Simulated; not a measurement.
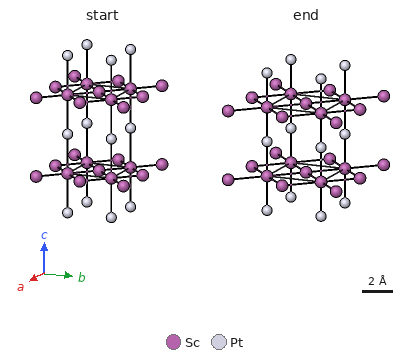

The structure of a crystal of Sc₂Pt (a generated structure, set up in P4/mmm) (coarse preliminary run) before (left) and after (right) a relaxation, at one scale.

Style: ball-and-stick. Shown: the cell of the calculation, slightly off an axis.

Level of theory: DFT PBE, scalar-relativistic, plane waves, PAW. Settings: plane-wave cutoff 420 eV; k-point mesh 6 × 6 × 4; occupations gaussian; smearing width 0.1 eV; no spin polarisation; cell and atoms relaxed; force threshold 0.04 eV/Å; at most 70 steps.

Q: Describe what moved and what it gained.

A: The atoms keep their places relative to the cell (all moves are under 0.005 Å). Cell: a = b 3.252 → 4.023 Å (+23.7 %), c 5.533 → 4.836 Å (−12.6 %). Volume +33.8 %. Some distances before and after: Sc–Sc 3.252 → 4.023 Å, Sc–Sc 2.300 → 2.845 Å, Pt–Sc 2.766 → 2.418 Å. The space group stays P4/mmm (No. 123). The energy falls by 2.949 eV per cell of the calculation in 8 accepted moves (10 points after the start). All forces vanish by symmetry, so only the cell relaxes. Pressure: 11.02 GPa at the start and −0.04 GPa at the end. The SCF was repeated twice at an unchanged geometry on a basis and grid sized afresh for the cell, which shifted the energy by 90.0 meV per cell of the calculation at most. Cost: 39 s on 1 thread of Arm Neoverse V1 (shared host), peak memory 0.37 GiB.
